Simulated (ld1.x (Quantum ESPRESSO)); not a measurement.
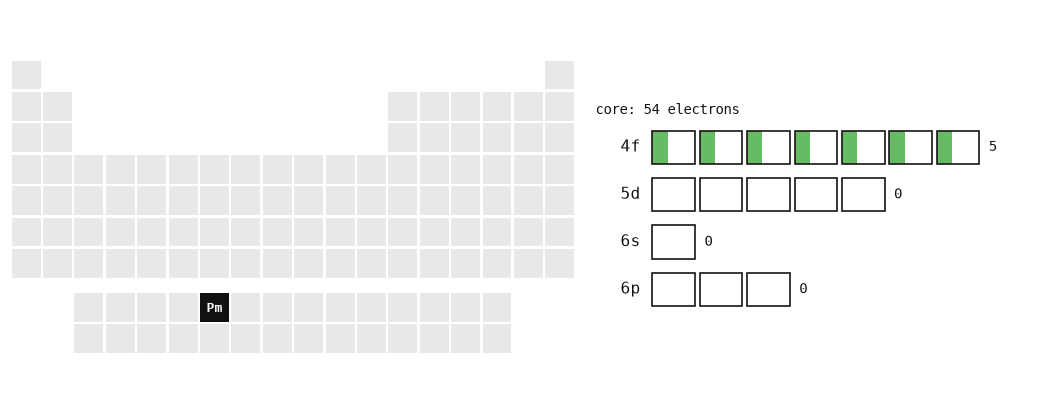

Left, the place of promethium in the periodic table; right, the valence shells of the reference configuration: a box for each of the 2l + 1 orbitals, shaded by the share of the shell that is filled, with the electron count at the right.

Pseudopotential generation: Pm (part 1 of 2)

Promethium (Pm, Z = 61), core [Xe], reference valence 4f5 5d0 6s0 6p0 (an ion of charge +2), valence charge 7. Computed at this level: PAW potential, PBEsol, fully relativistic, made with ld1.x (Quantum ESPRESSO) 7.5.

Input file:
```
 &input
   title='Pm', zed=61., rel=2, dft='PBESOL', iswitch=3,
   config='[Xe] 4f5 5d0 6s0 6p0', rel_dist='average',
   nld=7, rlderiv=4.10, eminld=-3.0, emaxld=5.0, deld=0.02
 /
 &inputp
   pseudotype=3, lpaw=.true., tm=.true., lloc=-1, rcloc=2.70,
   nlcc=.false.,
   which_augfun='BESSEL', rmatch_augfun=1.10,
   file_pseudopw='Pm.UPF', file_wfcaegen='ae.wfc', file_wfcncgen='nc.wfc', file_beta='beta', file_chi='chi', file_wfcusgen='us.wfc'
 /
8
6S  1  0   0.00   0.00  2.90  3.80  0.0
6S  1  0   0.00   1.20  2.90  3.80  0.0
6P  2  1   0.00   0.00  3.20  3.50  0.0
6P  2  1   0.00   1.80  3.20  3.50  0.0
5D  3  2   0.00   0.00  2.35  2.85  0.0
5D  3  2   0.00  -0.50  2.35  2.85  0.0
4F  4  3   5.00   0.00  1.30  1.50  0.0
4F  4  3   0.00   0.30  1.30  1.50  0.0
 &test
   configts(1)='4f5 5d0 6s0 6p0'
 /
```

Input of the test run:
```
 &input
   title='Pm', zed=61., rel=2, dft='PBESOL', iswitch=2,
   config='[Xe] 4f5 5d0 6s0 6p0', rel_dist='average'
 /
 &test
   file_pseudo='Pm.UPF', nconf=8,
   configts(1)='4f5 5d0 6s0 6p0',
   configts(2)='4f5 5d0 6s2 6p0',
   configts(3)='4f5 5d0 6s1 6p0',
   configts(4)='4f4 5d0 6s0 6p0',
   configts(5)='4f6 5d0 6s0 6p0',
   configts(6)='4f4 5d1 6s2 6p0',
   configts(7)='4f5 5d0.5 6s1.5 6p0',
   configts(8)='4f5 5d1 6s1 6p0'
 /
```

Run as:
```bash
ld1.x < Pm.in > Pm.out
```

Log:
```
     Program LD1 v.7.5
     --------------------------- All-electron run ----------------------------

     Pm
     dirac relativistic calculation

     atomic number is 61.00
     dft =PBESOL   lsd =0 sic =0 latt =0  beta=0.20 tr2=1.0E-14
     Exchange-correlation= PBESOL
                           (   1   4  10   8   0   0   0)
     mesh =1259 r(mesh) = 100.89962 a.u. xmin = -7.00 dx = 0.01250
     1 Ry =  13.60569312 eV, c = 137.03599908

     n l j   nl                  e(Ry)          e(Ha)          e(eV)
     Spin orbit split results
     1 0 0.5 1S 1( 2.00)     -3305.5841     -1652.7920    -44974.7623
     2 0 0.5 2S 1( 2.00)      -538.0213      -269.0106     -7320.1522
     2 1 0.5 2P 1( 2.00)      -509.5771      -254.7886     -6933.1502
     2 1 1.5 2P 1( 4.00)      -468.4264      -234.2132     -6373.2659
     3 0 0.5 3S 1( 2.00)      -118.0503       -59.0251     -1606.1557
     3 1 0.5 3P 1( 2.00)      -105.8566       -52.9283     -1440.2528
     3 1 1.5 3P 1( 4.00)       -97.5832       -48.7916     -1327.6877
     4 0 0.5 4S 1( 2.00)       -24.2200       -12.1100      -329.5296
     4 1 0.5 4P 1( 2.00)       -19.5832        -9.7916      -266.4429
     4 1 1.5 4P 1( 4.00)       -17.7740        -8.8870      -241.8280
     3 2 1.5 3D 1( 4.00)       -76.3836       -38.1918     -1039.2513
     3 2 2.5 3D 1( 6.00)       -74.5899       -37.2950     -1014.8477
     5 0 0.5 5S 1( 2.00)        -4.0432        -2.0216       -55.0102
     5 1 0.5 5P 1( 2.00)        -2.8005        -1.4003       -38.1030
     5 1 1.5 5P 1( 4.00)        -2.5561        -1.2781       -34.7780
     4 2 1.5 4D 1( 4.00)       -10.1491        -5.0745      -138.0853
     4 2 2.5 4D 1( 6.00)        -9.8277        -4.9139      -133.7129
     4 3 2.5 4F 1( 2.14)        -1.1371        -0.5686       -15.4717
     4 3 3.5 4F 1( 2.86)        -1.1022        -0.5511       -14.9965
     5 2 1.5 5D 1( 0.00)        -1.0069        -0.5034       -13.6992
     5 2 2.5 5D 1( 0.00)        -0.9869        -0.4935       -13.4278
     6 0 0.5 6S 1( 0.00)        -0.9862        -0.4931       -13.4179
     6 1 0.5 6P 1( 0.00)        -0.7272        -0.3636        -9.8934
     6 1 1.5 6P 1( 0.00)        -0.6933        -0.3466        -9.4326
     Averaged results
     1 0     1S 1( 2.00)     -3305.5841     -1652.7920    -44974.7623
     2 0     2S 1( 2.00)      -538.0213      -269.0106     -7320.1522
     2 1     2P 1( 6.00)      -482.1433      -241.0717     -6559.8940
     3 0     3S 1( 2.00)      -118.0503       -59.0251     -1606.1557
     3 1     3P 1( 6.00)      -100.3410       -50.1705     -1365.2094
     4 0     4S 1( 2.00)       -24.2200       -12.1100      -329.5296
     4 1     4P 1( 6.00)       -18.3771        -9.1885      -250.0330
     3 2     3D 1(10.00)       -75.3074       -37.6537     -1024.6091
     5 0     5S 1( 2.00)        -4.0432        -2.0216       -55.0102
     5 1     5P 1( 6.00)        -2.6376        -1.3188       -35.8863
     4 2     4D 1(10.00)        -9.9563        -4.9781      -135.4619
     4 3     4F 1( 5.00)        -1.1172        -0.5586       -15.2002
     5 2     5D 1( 0.00)        -0.9949        -0.4975       -13.5364
     6 0     6S 1( 0.00)        -0.9862        -0.4931       -13.4179
     6 1     6P 1( 0.00)        -0.7046        -0.3523        -9.5862

     final scf error:  8.7E-15 reached in  30 iterations

     Etot =  -20045.823441 Ry,  -10022.911721 Ha, -272737.322141 eV

     Ekin =   21676.806840 Ry,   10838.403420 Ha,  294927.981747 eV
     Encl =  -49000.489744 Ry,  -24500.244872 Ha, -666685.626329 eV
     Eh   =    7729.387540 Ry,    3864.693770 Ha,  105163.674893 eV
     Exc  =    -451.528077 Ry,    -225.764038 Ha,   -6143.352452 eV

     normalization and overlap integrals

     s(1S/1S) =  1.000000  <r> =   0.0232  <r2> =    0.0007  r(max) =   0.0148
     s(2S/2S) =  1.000000  <r> =   0.0985  <r2> =    0.0115  r(max) =   0.0843
     s(2P/2P) =  1.000000  <r> =   0.0825  <r2> =    0.0084  r(max) =   0.0640
     s(2P/2P) =  1.000000  <r> =   0.0890  <r2> =    0.0096  r(max) =   0.0690
     s(3S/3S) =  1.000000  <r> =   0.2602  <r2> =    0.0775  r(max) =   0.2379
     s(3P/3P) =  1.000000  <r> =   0.2499  <r2> =    0.0726  r(max) =   0.2263
     s(3P/3P) =  1.000000  <r> =   0.2625  <r2> =    0.0799  r(max) =   0.2379
     s(4S/4S) =  1.000000  <r> =   0.5930  <r2> =    0.3972  r(max) =   0.5497
     s(4P/4P) =  1.000000  <r> =   0.6083  <r2> =    0.4212  r(max) =   0.5566
     s(4P/4P) =  1.000000  <r> =   0.6370  <r2> =    0.4617  r(max) =   0.5852
     s(3D/3D) =  1.000000  <r> =   0.2339  <r2> =    0.0645  r(max) =   0.1900
     s(3D/3D) =  1.000000  <r> =   0.2379  <r2> =    0.0666  r(max) =   0.1924
     s(5S/5S) =  1.000000  <r> =   1.4387  <r2> =    2.3274  r(max) =   1.2861
     s(5P/5P) =  1.000000  <r> =   1.6178  <r2> =    2.9658  r(max) =   1.4214
     s(5P/5P) =  1.000000  <r> =   1.7065  <r2> =    3.3000  r(max) =   1.4943
     s(4D/4D) =  1.000000  <r> =   0.6828  <r2> =    0.5415  r(max) =   0.6000
     s(4D/4D) =  1.000000  <r> =   0.6931  <r2> =    0.5579  r(max) =   0.6075
     s(4F/4F) =  1.000000  <r> =   1.0255  <r2> =    1.4210  r(max) =   0.6307
     s(4F/4F) =  1.000000  <r> =   1.0417  <r2> =    1.4711  r(max) =   0.6387
     s(5D/5D) =  1.000000  <r> =   2.5329  <r2> =    7.4678  r(max) =   2.0424
     s(5D/5D) =  1.000000  <r> =   2.5771  <r2> =    7.7269  r(max) =   2.0681
     s(6S/6S) =  1.000000  <r> =   3.6154  <r2> =   14.5998  r(max) =   3.2842
     s(6P/6P) =  1.000000  <r> =   4.2890  <r2> =   20.5841  r(max) =   3.8637
     s(6P/6P) =  1.000000  <r> =   4.4678  <r2> =   22.3251  r(max) =   4.0618

     ------------------------ End of All-electron run ------------------------

     --------------------- Generating PAW atomic setup --------------------

      Generating local potential from pseudized AE potential:
      Matching radius rcloc =   2.7000

      Local pseudo, rcloc= 2.689 Estimated cut-off energy=     3.24 Ry

      Computing core charge for PAW:

       r > 3.82 : true rho core
       r < 3.82 : rho core = a sin(br)/r    a=   0.06  b=   0.75

      Integrated core pseudo-charge :   0.33

     Fully relativistic calculation: |psi|^2

     Wfc 6S LC norm =  0.99995846 SC norm =  0.00004042 missing  0.00000111
     Speed at rcutus      0.307 a.u.,  v/c =  0.002238,  (v/c)^2 =  0.00000501

     Wfc 6P LC norm =  0.99996956 SC norm =  0.00003020 missing  0.00000024
     Speed at rcutus      0.449 a.u.,  v/c =  0.003276,  (v/c)^2 =  0.00001073

     Wfc 6P LC norm =  0.99997147 SC norm =  0.00002609 missing  0.00000244
     Speed at rcutus      0.439 a.u.,  v/c =  0.003201,  (v/c)^2 =  0.00001025

     Wfc 5D LC norm =  0.99992653 SC norm =  0.00007343 missing  0.00000004
     Speed at rcutus      0.536 a.u.,  v/c =  0.003908,  (v/c)^2 =  0.00001527

     Wfc 5D LC norm =  0.99992906 SC norm =  0.00007025 missing  0.00000069
     Speed at rcutus      0.547 a.u.,  v/c =  0.003989,  (v/c)^2 =  0.00001591

     Wfc 4F LC norm =  0.99959191 SC norm =  0.00040809 missing  0.00000000
     Speed at rcutus      1.144 a.u.,  v/c =  0.008349,  (v/c)^2 =  0.00006971

     Wfc 4F LC norm =  0.99960005 SC norm =  0.00039992 missing  0.00000003
     Speed at rcutus      1.160 a.u.,  v/c =  0.008467,  (v/c)^2 =  0.00007169
      Wfc-us  6S rcutus= 3.816  Estimated cut-off energy=     3.28 Ry
      Wfc-us  6S rcutus= 3.816  Estimated cut-off energy=     7.63 Ry
      Wfc-us  6P rcutus= 3.540  Estimated cut-off energy=     5.79 Ry
      Wfc-us  6P rcutus= 3.540  Estimated cut-off energy=     5.69 Ry
      Wfc-us  6P rcutus= 3.540  Estimated cut-off energy=    11.25 Ry
      Wfc-us  6P rcutus= 3.540  Estimated cut-off energy=    10.72 Ry
      Wfc-us  5D rcutus= 2.827  Estimated cut-off energy=    14.43 Ry
      Wfc-us  5D rcutus= 2.827  Estimated cut-off energy=    14.40 Ry
      Wfc-us  5D rcutus= 2.827  Estimated cut-off energy=    16.92 Ry
      Wfc-us  5D rcutus= 2.827  Estimated cut-off energy=    16.60 Ry
      Wfc-us  4F rcutus= 1.513  Estimated cut-off energy=    69.15 Ry
      Wfc-us  4F rcutus= 1.513  Estimated cut-off energy=    69.09 Ry
      Wfc-us  4F rcutus= 1.513  Estimated cut-off energy=   109.26 Ry
      Wfc-us  4F rcutus= 1.513  Estimated cut-off energy=   107.81 Ry

     Required augmentation: BESSEL   radius:    1.100000
     Suggested rho cutoff for augmentation: 126.16 Ry

     Estimated PAW energy = -464.725578 Ryd

     The PAW screened D coefficients
     1.55463     0.55179     0.00000     0.00000     0.00000     0.00000
     0.00000     0.00000     0.00000     0.00000     0.00000     0.00000
     0.00000     0.00000
     0.55179     0.38557     0.00000     0.00000     0.00000     0.00000
     0.00000     0.00000     0.00000     0.00000     0.00000     0.00000
     0.00000     0.00000
     0.00000     0.00000     0.21458     0.00000     0.32048     0.00000
     0.00000     0.00000     0.00000     0.00000     0.00000     0.00000
     0.00000     0.00000
     0.00000     0.00000     0.00000     0.13263     0.00000     0.26280
     0.00000     0.00000     0.00000     0.00000     0.00000     0.00000
     0.00000     0.00000
     0.00000     0.00000     0.32048     0.00000     0.60276     0.00000
     0.00000     0.00000     0.00000     0.00000     0.00000     0.00000
     0.00000     0.00000
     0.00000     0.00000     0.00000     0.26280     0.00000     0.57192
     0.00000     0.00000     0.00000     0.00000     0.00000     0.00000
     0.00000     0.00000
     0.00000     0.00000     0.00000     0.00000     0.00000     0.00000
    -0.13456     0.00000    -0.09159     0.00000     0.00000     0.00000
     0.00000     0.00000
     0.00000     0.00000     0.00000     0.00000     0.00000     0.00000
     0.00000    -0.10374     0.00000    -0.07213     0.00000     0.00000
     0.00000     0.00000
     0.00000     0.00000     0.00000     0.00000     0.00000     0.00000
    -0.09159     0.00000    -0.05876     0.00000     0.00000     0.00000
     0.00000     0.00000
     0.00000     0.00000     0.00000     0.00000     0.00000     0.00000
     0.00000    -0.07213     0.00000    -0.04663     0.00000     0.00000
     0.00000     0.00000
     0.00000     0.00000     0.00000     0.00000     0.00000     0.00000
     0.00000     0.00000     0.00000     0.00000    -3.76689     0.00000
    -2.37425     0.00000
     0.00000     0.00000     0.00000     0.00000     0.00000     0.00000
     0.00000     0.00000     0.00000     0.00000     0.00000    -3.73634
     0.00000    -2.27904
     0.00000     0.00000     0.00000     0.00000     0.00000     0.00000
     0.00000     0.00000     0.00000     0.00000    -2.37425     0.00000
    -2.29840     0.00000
     0.00000     0.00000     0.00000     0.00000     0.00000     0.00000
     0.00000     0.00000     0.00000     0.00000     0.00000    -2.27904
     0.00000    -2.01721

     The PAW descreened D coefficients (US)
    -1.93938    -0.31123     0.00000     0.00000     0.00000     0.00000
     0.00000     0.00000     0.00000     0.00000     0.00000     0.00000
     0.00000     0.00000
    -0.31123     0.76952     0.00000     0.00000     0.00000     0.00000
     0.00000     0.00000     0.00000     0.00000     0.00000     0.00000
     0.00000     0.00000
     0.00000     0.00000     0.23600     0.00000     0.06333     0.00000
     0.00000     0.00000     0.00000     0.00000     0.00000     0.00000
     0.00000     0.00000
     0.00000     0.00000     0.00000     0.43764     0.00000     0.23191
     0.00000     0.00000     0.00000     0.00000     0.00000     0.00000
     0.00000     0.00000
     0.00000     0.00000     0.06333     0.00000     0.34134     0.00000
     0.00000     0.00000     0.00000     0.00000     0.00000     0.00000
     0.00000     0.00000
     0.00000     0.00000     0.00000     0.23191     0.00000     0.33989
     0.00000     0.00000     0.00000     0.00000     0.00000     0.00000
     0.00000     0.00000
     0.00000     0.00000     0.00000     0.00000     0.00000     0.00000
     0.68564     0.00000     0.50592     0.00000     0.00000     0.00000
     0.00000     0.00000
     0.00000     0.00000     0.00000     0.00000     0.00000     0.00000
     0.00000     0.59421     0.00000     0.44538     0.00000     0.00000
     0.00000     0.00000
     0.00000     0.00000     0.00000     0.00000     0.00000     0.00000
     0.50592     0.00000     0.40292     0.00000     0.00000     0.00000
     0.00000     0.00000
     0.00000     0.00000     0.00000     0.00000     0.00000     0.00000
     0.00000     0.44538     0.00000     0.36057     0.00000     0.00000
     0.00000     0.00000
     0.00000     0.00000     0.00000     0.00000     0.00000     0.00000
     0.00000     0.00000     0.00000     0.00000     1.84447     0.00000
     0.47893     0.00000
     0.00000     0.00000     0.00000     0.00000     0.00000     0.00000
     0.00000     0.00000     0.00000     0.00000     0.00000     1.77574
     0.00000     0.60033
     0.00000     0.00000     0.00000     0.00000     0.00000     0.00000
     0.00000     0.00000     0.00000     0.00000     0.47893     0.00000
    -0.33717     0.00000
     0.00000     0.00000     0.00000     0.00000     0.00000     0.00000
     0.00000     0.00000     0.00000     0.00000     0.00000     0.60033
     0.00000     0.00677

     ------------------- End of pseudopotential generation -------------------
```

(Continued in part 2.) Outcome of the run: generated, with a spurious state above the valence levels.

Cost: the calculation behind this took 1.9 s (wall time) on one thread (processor not recorded).
